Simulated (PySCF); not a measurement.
## NMR shielding calculation, with input and output: Si$_{2}$H$_{5}$F

System: Si$_{2}$H$_{5}$F, SMILES F[SiH2][SiH3].
Method: GIAO WP04/cc-pVDZ NMR shielding, non-relativistic, gas phase (PySCF 2.14.0).

The geometry comes from this level: GFN2-xTB. It belongs to a series of runs on one base structure; here: WP04/cc-pVDZ; grid level 3. Figures and captions count atoms from 1; the log counts them from 0 in places.

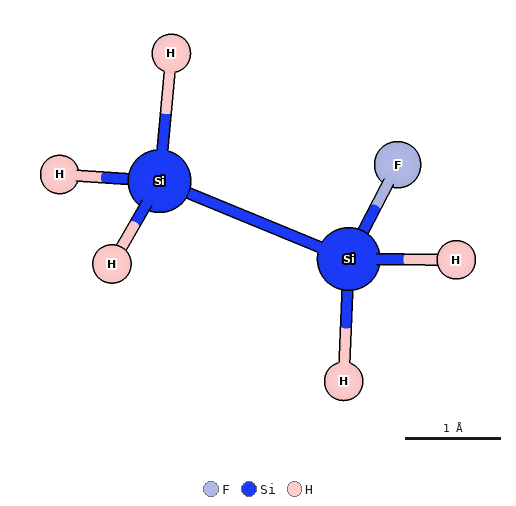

Figure 1. The input geometry (ball-and-stick view, seen at a tilt). Bond lengths as drawn: F–Si 1.62 Å, H–Si 1.46 to 1.47 Å and Si–Si 2.30 Å.

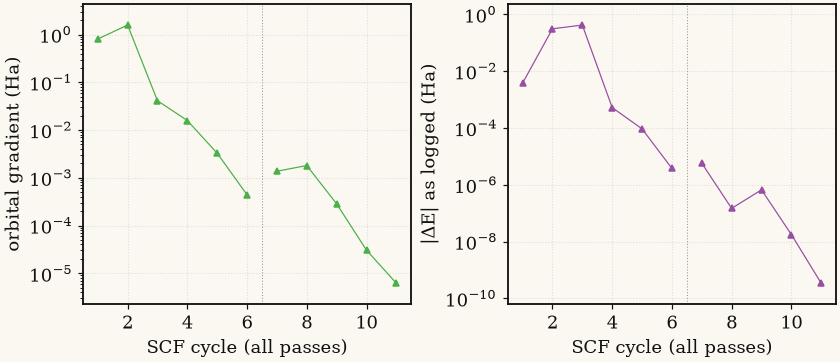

Figure 2. Convergence of the self-consistent field: orbital gradient and size of the energy change against the SCF cycle. The dotted line marks the change from a coarse to the final integration grid. The first 6 cycles use a coarse grid, the final grid takes over at cycle 7, and the field converges after 11 cycles in all.

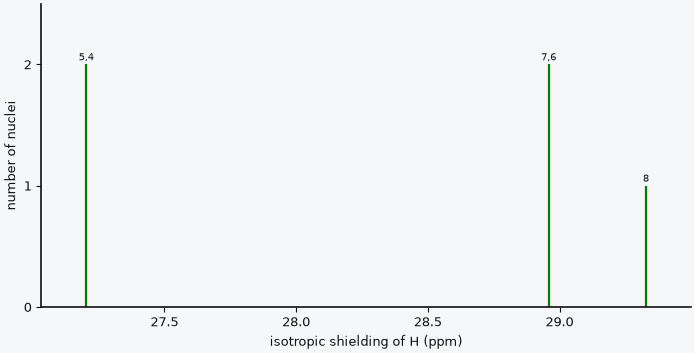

Figure 3. Isotropic shieldings of the hydrogen nuclei in this fixed geometry, labelled by atom number; shielding grows to the right, so chemical shift grows to the left. The least shielded is H5 (27.2 ppm), the most shielded H8 (29.3 ppm).

The input and output of the run follow.

The input:
```
{"job": {"kind": "nmr", "xc": "WP04", "basis": "cc-pVDZ", "pop": false, "grid": 3}, "charge": 0, "multiplicity": 1}
F      1.846515     0.134304     1.205978
Si     1.109200    -0.068532    -0.218757
Si    -1.164106     0.058387     0.122813
H      1.635208    -1.358101    -0.660293
H      1.710209     0.985709    -1.032442
H     -1.591014     1.352542     0.664285
H     -1.664164    -0.969363     1.041528
H     -1.872790    -0.125533    -1.147677
```

The first line tells a small driver script what to run in PySCF; the rest is the geometry in Å.

Launch command:
```bash
OMP_NUM_THREADS=1 python <driver script> task.json out
```

The program's output:
```
coarse grid: 7440 points
cycle   1  E = -690.1000462893  dE = -3.806e-03  |g| = 8.064e-01  |ddm| = 5.522e+00
cycle   2  E = -689.7878726745  dE =  3.122e-01  |g| = 1.581e+00  |ddm| = 3.107e+00
cycle   3  E = -690.2101565251  dE = -4.223e-01  |g| = 4.115e-02  |ddm| = 2.091e+00
cycle   4  E = -690.2106804265  dE = -5.239e-04  |g| = 1.583e-02  |ddm| = 1.575e-01
cycle   5  E = -690.2107736667  dE = -9.324e-05  |g| = 3.266e-03  |ddm| = 4.909e-02
cycle   6  E = -690.2107774374  dE = -3.771e-06  |g| = 4.396e-04  |ddm| = 1.264e-02
final grid: 101664 points
cycle   7  E = -690.2160132437  dE = -5.754e-06  |g| = 1.370e-03  |ddm| = 2.530e-02
cycle   8  E = -690.2160130960  dE =  1.477e-07  |g| = 1.805e-03  |ddm| = 7.842e-03
cycle   9  E = -690.2160137622  dE = -6.662e-07  |g| = 2.843e-04  |ddm| = 3.521e-03
cycle  10  E = -690.2160137798  dE = -1.763e-08  |g| = 3.043e-05  |ddm| = 7.634e-04
cycle  11  E = -690.2160137802  dE = -3.420e-10  |g| = 6.179e-06  |ddm| = 8.990e-05
converged SCF energy = -690.2160137802

GIAO shielding tensors (ppm)
atom      isotropic    diamagn.    paramagn.     s11        s22        s33       span
  0 F      431.704     468.782     -37.078    388.104    443.352    463.658     75.554
  1 Si     415.088     878.850    -463.762    347.012    406.323    491.930    144.919
  2 Si     504.904     881.110    -376.205    495.044    505.765    513.904     18.861
  3 H       27.203      29.887      -2.684     23.903     26.057     31.650      7.747
  4 H       27.203      29.885      -2.682     23.904     26.055     31.649      7.745
  5 H       28.959      30.252      -1.293     26.150     26.659     34.070      7.920
  6 H       28.958      30.254      -1.295     26.150     26.657     34.068      7.918
  7 H       29.328      30.281      -0.953     26.775     26.811     34.398      7.624
```

Results in brief:

- outcome: converged
- total energy: −690.216014 hartree
- HOMO: −9.83 eV
- LUMO: −2.24 eV
- dipole moment: 1.75 D
- isotropic shielding, F: 431.7 ppm
- isotropic shielding, Si: 415.1 to 504.9 ppm
- isotropic shielding, H: 27.2 to 29.3 ppm
- hardware: 1 CPU thread, shared host
- wall time: 11 s
- peak memory: 0.46 GiB

Settings chosen away from the usual ones: WP04/cc-pVDZ; grid level 3.

Hardware: one thread of Intel Xeon at 2.5 GHz. The machine was shared with other jobs.
